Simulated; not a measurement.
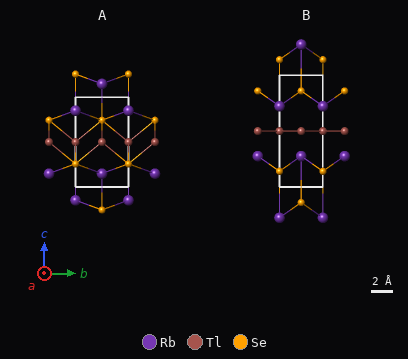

Two geometries of a crystal of RbTlSe (built on the ZrSiTe type) (coarse preliminary run), drawn at one scale. One is the start of a relaxation, the other its converged end. Style: ball-and-stick. Shown: the cell of the calculation, along the a axis.

Method: DFT PBE, scalar-relativistic, plane waves, PAW. Settings: plane-wave cutoff 420 eV; k-point mesh 4 × 4 × 2; occupations gaussian; smearing width 0.1 eV; no spin polarisation; cell and atoms relaxed; force threshold 0.04 eV/Å; at most 70 steps.

**Which of the two is the end point?**

Structure A is the relaxed one. Case: ZrSiTe type (P4/nmm, No. 129). The energy falls by 1079 meV per atom in 13 accepted moves (16 points after the start). Largest force component: 2.4 eV/Å at the start, 0.0054 eV/Å at the end. Pressure: 8.38 GPa at the start and 0.02 GPa at the end. The line search rejected the trial step at point 10 of the run. The SCF was repeated twice at an unchanged geometry on a basis and grid sized afresh for the cell, which shifted the energy by 7.3 meV per atom at most. The largest moves relative to the cell, 1.10 Å, are those of Rb atoms. By element the largest moves are Rb 1.10 Å, Se 1.01 Å. Tl stays in place. The drawn cell changes as follows: a = b 4.170 → 5.087 Å (+22.0 %), c 10.724 → 8.620 Å (−19.6 %); the volume changes by +19.6 %. Among the contacts that change: Se–Tl 4.389 → 3.295 Å, Rb–Se 4.462 → 3.498 Å, Rb–Tl 3.179 → 3.954 Å, Tl–Tl 2.949 → 3.597 Å. Among the angles between lasting bonds that change: Se–Rb–Se 127.3° → 150.9°, Rb–Se–Rb 127.3° → 150.9°, Rb–Se–Rb 78.6° → 86.4°. The space group stays P4/nmm (No. 129).

Cost: the PBE cell relaxation behind this (6 atoms in its input) took 2.4 min on one thread of Intel Xeon Platinum 8375C (Ice Lake), with a peak memory of 0.57 GiB. Command: `dft run input.yaml --threads 1 --pin off --max-ram 2560MiB --backend cpu --events-out ev --progress --plain --runs-dir out`. The host was shared, so the time is rough. The program was a development build.
